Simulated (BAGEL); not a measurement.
# HF/3-21G (density fitting with qzvpp-jkfit) run of C2H4P2 (SMILES [H]/P=P/C=C)

What is the vertical singlet–triplet gap of C2H4P2 at HF/3-21G (density fitting with qzvpp-jkfit)? 

The calculation is run with BAGEL 1.2.2.

3 further runs of the same task are left out: 3 that didn't finish.

### Step 1. The system as given

The species is C2H4P2 (8 atoms), meant as a singlet with charge 0. As SMILES, `[H]/P=P/C=C`. The coordinates come from a GFN2-xTB relaxation. This is one conformer, not always the lowest.

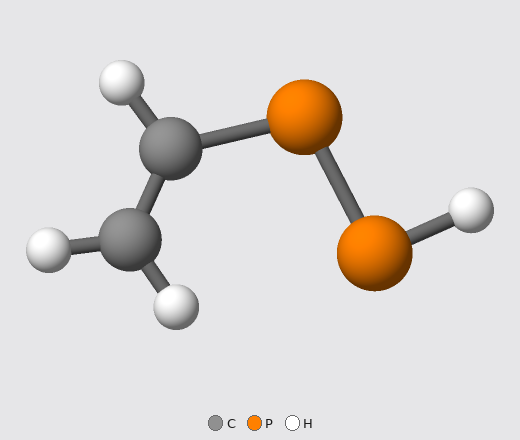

The structure, seen from a chosen angle (carbon grey, phosphorus orange, hydrogen white).

### Step 2. The energy at HF/3-21G (density fitting with qzvpp-jkfit)

File job.json:

```json
{ "bagel" : [

{
  "title" : "molecule",
  "basis" : "3-21g",
  "df_basis" : "qzvpp-jkfit",
  "angstrom" : true,
  "geometry" : [
    { "atom" : "C", "xyz" : [   -0.330130,    1.100510,   -0.711130 ] },
    { "atom" : "C", "xyz" : [    0.712510,    0.690610,    0.000190 ] },
    { "atom" : "P", "xyz" : [    0.910870,   -0.891600,    0.863310 ] },
    { "atom" : "P", "xyz" : [   -0.857490,   -1.829190,    0.526090 ] },
    { "atom" : "H", "xyz" : [   -0.344610,    2.066240,   -1.191290 ] },
    { "atom" : "H", "xyz" : [   -1.208170,    0.485640,   -0.838280 ] },
    { "atom" : "H", "xyz" : [    1.576860,    1.337360,    0.103740 ] },
    { "atom" : "H", "xyz" : [   -0.459840,   -2.959570,    1.247380 ] }
  ]
},
{
  "title" : "hf"
},
{
  "title" : "print",
  "file" : "orbitals.molden",
  "orbitals" : true
}

]}
```

Command:

```sh
$ BAGEL_NUM_THREADS=1 BAGEL job.json > job.out
```

Output:

```text
* using 1 threads per process

  ===============================================================
  ===============================================================

  *** Geometry ***

  { "atom" : "C", "xyz" : [     -0.623855,      2.079662,     -1.343841 ] },
  { "atom" : "C", "xyz" : [      1.346449,      1.305064,      0.000359 ] },
  { "atom" : "P", "xyz" : [      1.721295,     -1.684880,      1.631419 ] },
  { "atom" : "P", "xyz" : [     -1.620421,     -3.456668,      0.994166 ] },
  { "atom" : "H", "xyz" : [     -0.651219,      3.904628,     -2.251212 ] },
  { "atom" : "H", "xyz" : [     -2.283110,      0.917727,     -1.584120 ] },
  { "atom" : "H", "xyz" : [      2.979834,      2.527244,      0.196040 ] },
  { "atom" : "H", "xyz" : [     -0.868972,     -5.592777,      2.357207 ] },

  Number of auxiliary basis functions:      478

  Since a DF basis is specified, we compute 2- and 3-index integrals:
    o Being stored without compression. Storage requirement is 0.010 GB

  Number of basis functions:       52
  Number of electrons      :       46

    * METHOD: MOLECULE                             0.17

  *** RHF ***

  === Nuclear Repulsion ===
   186.0795194925

      * DIIS with orbital gradients will be used.

  === RHF iteration (3-21g) ===
      0       -755.50849004          0.01248462           0.04
      1       -755.55342090          0.00363107           0.04
      2       -755.55799339          0.00133155           0.03
      3       -755.55866728          0.00020112           0.03
      4       -755.55870379          0.00010459           0.03
      5       -755.55871079          0.00004788           0.03
      6       -755.55871367          0.00001961           0.03
      7       -755.55871437          0.00000733           0.03
      8       -755.55871445          0.00000354           0.03
      9       -755.55871447          0.00000112           0.03
     10       -755.55871447          0.00000036           0.03
     11       -755.55871447          0.00000016           0.03
     12       -755.55871447          0.00000008           0.03
     13       -755.55871447          0.00000004           0.03
     14       -755.55871447          0.00000002           0.03
     15       -755.55871447          0.00000001           0.03
     16       -755.55871447          0.00000000           0.03
    * SCF iteration converged.

    * Permanent dipole moment:
           (   -0.044358,    -0.522894,     0.246532) a.u.

    * METHOD: HF                                   0.68

    * METHOD: PRINT                                0.01

  ===============================================================
```

Run time: 1.1 s. Hardware: 1 thread of AMD EPYC 7B13 (Zen 3), shared host; peak memory 0.085 GiB.

### Step 3. The triplet at the same level

File calc.json:

```json
{ "bagel" : [

{
  "title" : "molecule",
  "basis" : "3-21g",
  "df_basis" : "qzvpp-jkfit",
  "angstrom" : true,
  "geometry" : [
    { "atom" : "C", "xyz" : [   -0.330130,    1.100510,   -0.711130 ] },
    { "atom" : "C", "xyz" : [    0.712510,    0.690610,    0.000190 ] },
    { "atom" : "P", "xyz" : [    0.910870,   -0.891600,    0.863310 ] },
    { "atom" : "P", "xyz" : [   -0.857490,   -1.829190,    0.526090 ] },
    { "atom" : "H", "xyz" : [   -0.344610,    2.066240,   -1.191290 ] },
    { "atom" : "H", "xyz" : [   -1.208170,    0.485640,   -0.838280 ] },
    { "atom" : "H", "xyz" : [    1.576860,    1.337360,    0.103740 ] },
    { "atom" : "H", "xyz" : [   -0.459840,   -2.959570,    1.247380 ] }
  ]
},
{ "title" : "uhf", "nopen" : 2 },
{ "title" : "print", "file" : "orbitals.molden", "orbitals" : true }

]}
```

Command:

```sh
$ BAGEL_NUM_THREADS=1 BAGEL calc.json > calc.out
```

Output:

```text
* using 1 threads per process

  ===============================================================
  ===============================================================

  *** Geometry ***

  { "atom" : "C", "xyz" : [     -0.623855,      2.079662,     -1.343841 ] },
  { "atom" : "C", "xyz" : [      1.346449,      1.305064,      0.000359 ] },
  { "atom" : "P", "xyz" : [      1.721295,     -1.684880,      1.631419 ] },
  { "atom" : "P", "xyz" : [     -1.620421,     -3.456668,      0.994166 ] },
  { "atom" : "H", "xyz" : [     -0.651219,      3.904628,     -2.251212 ] },
  { "atom" : "H", "xyz" : [     -2.283110,      0.917727,     -1.584120 ] },
  { "atom" : "H", "xyz" : [      2.979834,      2.527244,      0.196040 ] },
  { "atom" : "H", "xyz" : [     -0.868972,     -5.592777,      2.357207 ] },

  Number of auxiliary basis functions:      478

  Since a DF basis is specified, we compute 2- and 3-index integrals:
    o Being stored without compression. Storage requirement is 0.010 GB

  Number of basis functions:       52
  Number of electrons      :       46

    * METHOD: MOLECULE                             0.18

  *** Open-shell HF ***

  === Nuclear Repulsion ===
   186.0795194925

      * DIIS with orbital gradients will be used.

  === UHF iteration (3-21g) ===
      0       -755.40637227          0.02848576           0.07
      1       -755.47894609          0.01242745           0.07
      2       -755.49413589          0.00590041           0.07
      3       -755.49840817          0.00149121           0.07
      4       -755.50009886          0.00073012           0.07
      5       -755.50064845          0.00047593           0.07
      6       -755.50137429          0.00030729           0.07
      7       -755.50177103          0.00028521           0.07
      8       -755.50209766          0.00027830           0.08
      9       -755.50239325          0.00028523           0.07
     10       -755.50198406          0.00026585           0.06
     11       -755.50201242          0.00024344           0.07
     12       -755.50204794          0.00022594           0.06
     13       -755.50252581          0.00020182           0.06
     14       -755.50311871          0.00014603           0.07
     15       -755.50310839          0.00011737           0.07
     16       -755.50314220          0.00010743           0.07
     17       -755.50313604          0.00010146           0.07
     18       -755.50317281          0.00010071           0.08
     19       -755.50317850          0.00010230           0.08
     20       -755.50314655          0.00009228           0.06
     21       -755.50312631          0.00008200           0.06
     22       -755.50311194          0.00007805           0.07
     23       -755.50311975          0.00007285           0.07
     24       -755.50313082          0.00006761           0.07
     25       -755.50315762          0.00006208           0.08
     26       -755.50316310          0.00006231           0.07
     27       -755.50316290          0.00006227           0.08
     28       -755.50316056          0.00006179           0.07
     29       -755.50316142          0.00006407           0.07
     30       -755.50315854          0.00005751           0.07
     31       -755.50315396          0.00004588           0.07
     32       -755.50314172          0.00002631           0.07
     33       -755.50314280          0.00002304           0.07
     34       -755.50314621          0.00001915           0.07
     35       -755.50315220          0.00000986           0.07
     36       -755.50315228          0.00000885           0.07
     37       -755.50315234          0.00000837           0.07
     38       -755.50315241          0.00000840           0.07
     39       -755.50315242          0.00000848           0.07
     40       -755.50315224          0.00000776           0.07
     41       -755.50315216          0.00000733           0.07
     42       -755.50315222          0.00000587           0.07
     43       -755.50315218          0.00000451           0.07
     44       -755.50315212          0.00000334           0.07
     45       -755.50315208          0.00000221           0.07
     46       -755.50315209          0.00000184           0.07
     47       -755.50315212          0.00000141           0.07
     48       -755.50315214          0.00000085           0.07
     49       -755.50315215          0.00000070           0.07
     50       -755.50315215          0.00000055           0.07
     51       -755.50315215          0.00000054           0.07
     52       -755.50315215          0.00000055           0.07
     53       -755.50315215          0.00000054           0.07
     54       -755.50315215          0.00000054           0.07
     55       -755.50315215          0.00000053           0.07
     56       -755.50315215          0.00000051           0.07
     57       -755.50315215          0.00000049           0.07
     58       -755.50315215          0.00000043           0.07
     59       -755.50315215          0.00000039           0.07
     60       -755.50315215          0.00000038           0.07
     61       -755.50315215          0.00000038           0.07
     62       -755.50315215          0.00000039           0.07
     63       -755.50315215          0.00000037           0.07
     64       -755.50315215          0.00000032           0.07
     65       -755.50315215          0.00000027           0.07
     66       -755.50315215          0.00000024           0.07
     67       -755.50315215          0.00000022           0.07
     68       -755.50315215          0.00000022           0.07
     69       -755.50315215          0.00000022           0.07
     70       -755.50315215          0.00000022           0.07
     71       -755.50315215          0.00000021           0.07
     72       -755.50315215          0.00000019           0.07
     73       -755.50315215          0.00000016           0.07
     74       -755.50315215          0.00000008           0.07
     75       -755.50315215          0.00000006           0.07
     76       -755.50315215          0.00000005           0.07
     77       -755.50315215          0.00000002           0.07
     78       -755.50315215          0.00000002           0.07
     79       -755.50315215          0.00000001           0.07
     80       -755.50315215          0.00000001           0.07
    * SCF iteration converged.

    * S^2 (UHF) is 2.2004

    * Permanent dipole moment:
           (   -0.237795,    -0.427652,     0.097607) a.u.

    * METHOD: UHF                                  5.65

    * METHOD: PRINT                                0.01

  ===============================================================
```

Wall time 6.3 s (1 thread of AMD EPYC 7B13 (Zen 3), shared host); peak memory 0.084 GiB.

### Step 4. What came out

At HF/3-21G (density fitting with qzvpp-jkfit):

```
                                        quantity          value
                           singlet: total energy  -755.55871 Eh
                          singlet: dipole moment         1.47 D
                            singlet: HOMO energy       -8.96 eV
                            singlet: LUMO energy       -0.03 eV
                          singlet: HOMO–LUMO gap        8.92 eV
                           triplet: total energy  -755.50315 Eh
                          triplet: dipole moment         1.27 D
                                   triplet: ⟨S²⟩          2.200
vertical energy of the triplet above the singlet       1.512 eV
```

What this shows: At this shape the triplet lies 1.51 eV (35 kcal/mol) above the singlet. ⟨S²⟩ (triplet) is 2.20 where a pure triplet has 2.00: the reference is spin-contaminated.
